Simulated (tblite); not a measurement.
Frequency calculation, with input and output: C5H9Ge

The run: frequency calculation of C5H9Ge, multiplicity 2. Method and program: GFN2-xTB harmonic vibrations, gas phase (tblite 0.8.0).

It belongs to a series of runs on one base structure; here: H removed from Ge.

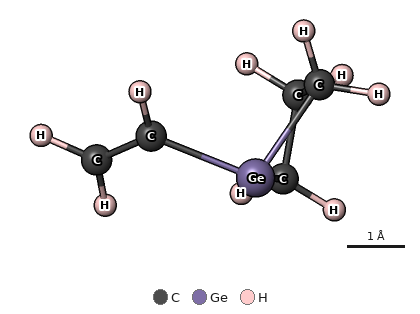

**Figure 1.** The input geometry (ball-and-stick view, seen at a tilt). Sticks mark near contacts.

**Input file**
```
{"job": {"kind": "ir", "xc": "GFN2-xTB", "basis": "xTB"}, "charge": 0, "multiplicity": 2}
C      2.484724    -0.621858    -0.112039
C      1.798065     0.508411    -0.140956
Ge     0.241732     0.838609    -1.366615
C     -0.924442    -0.833877    -1.132719
C     -1.408240    -0.196107     0.166798
C     -1.263098     1.307805    -0.052272
H      2.252672    -1.437796    -0.779909
H      3.297528    -0.800618     0.579314
H      2.081531     1.321458     0.517891
H     -1.717550    -0.892121    -1.873900
H     -0.463752    -1.811230    -1.022107
H     -0.766097    -0.511364     0.989813
H     -2.439588    -0.478268     0.403320
H     -2.134968     1.729918    -0.545947
H     -1.042931     1.885028     0.841762
```

The first line tells a small driver script what to run in tblite; the rest is the geometry in Å.

Launched with:
```bash
OMP_NUM_THREADS=1 python <driver script> task.json out
```

**Output**
```
mode    cm-1     km/mol
  1      55.4      0.05
  2     117.3      0.37
  3     122.0      0.35
  4     199.8      0.12
  5     268.7      5.88
  6     365.9     17.32
  7     452.3     21.12
  8     480.3     25.79
  9     487.9     31.10
 10     578.2     20.39
 11     639.9     35.37
 12     717.7     47.80
 13     858.8      7.71
 14     897.7     12.39
 15     955.7     10.42
 16     961.5      4.27
 17     963.6      9.65
 18    1008.1     28.03
 19    1018.2     12.24
 20    1059.9      0.00
 21    1113.8     39.11
 22    1168.0     16.33
 23    1181.3     14.59
 24    1216.6     24.89
 25    1289.1      0.01
 26    1399.7      1.77
 27    1444.2      0.46
 28    1445.7      0.28
 29    1475.2      5.05
 30    1629.7      1.73
 31    2899.7     41.59
 32    2978.2     12.90
 33    2996.6      3.43
 34    3000.4      3.04
 35    3001.9     49.44
 36    3004.4    127.58
 37    3007.7     51.29
 38    3037.4     64.40
 39    3073.1     34.92
```

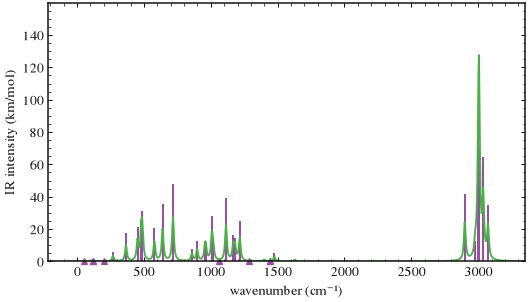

**Figure 2.** Harmonic infrared spectrum, unscaled: sticks (degenerate modes added up, dark ones marked on the axis) with a Lorentzian envelope of 16 cm⁻¹ full width, scaled to the tallest stick. 39 modes from 55 to 3073 cm⁻¹, none imaginary. The strongest line is at 3004 cm⁻¹ (128 km/mol).

**Key numbers**

```tsv
quantity	value
outcome	converged
total energy	−465.6028 eV
zero-point energy	75.1550 kcal/mol
hardware	1 CPU thread, shared host
peak memory	0.18 GiB
```

Time and hardware: the GFN2-xTB harmonic vibrations run behind this (15 atoms in its input) took 0.34 s on one thread of Arm Neoverse V2. The machine was shared, so the time is rough.
